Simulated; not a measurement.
# The potential across B/W(110)

A slab of B/W(110) between vacuum on both sides (LDA, 6 × 6 k-points in the plane). The curve is the electrostatic potential energy of an electron, averaged over planes parallel to the surface; zero is the Fermi level.

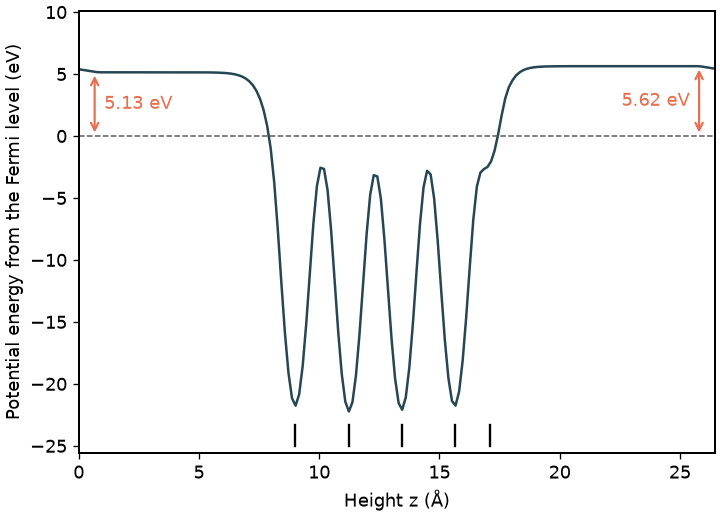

Away from the slab the potential is flat, and its height above the Fermi level is the work function: 5.62 eV on the upper face and 5.13 eV on the lower one. The difference of 0.49 eV is the step that the slab's dipole makes between its two sides. The kink at the cell's edge is the counter-step of the dipole correction. The ticks at the foot mark the five atomic layers, the adsorbate among them, 8.1 Å from the first to the last. There is one B atom to 14.1 Å² of surface. B sits on the upper face alone. The lower face is bare. Near the atoms the curve depends on how their cores are smoothed; only its flat parts count here. With so few layers the work function can still change by about a tenth of an eV as the slab grows.

Values given without a source come from calculations.

Measured cost: 14 min on 4 threads of Arm Neoverse N1, shared host (relaxation of atoms and DOS, LDA, BW8, 18 atoms, k-mesh 6×6×1, cutoff 420 eV).
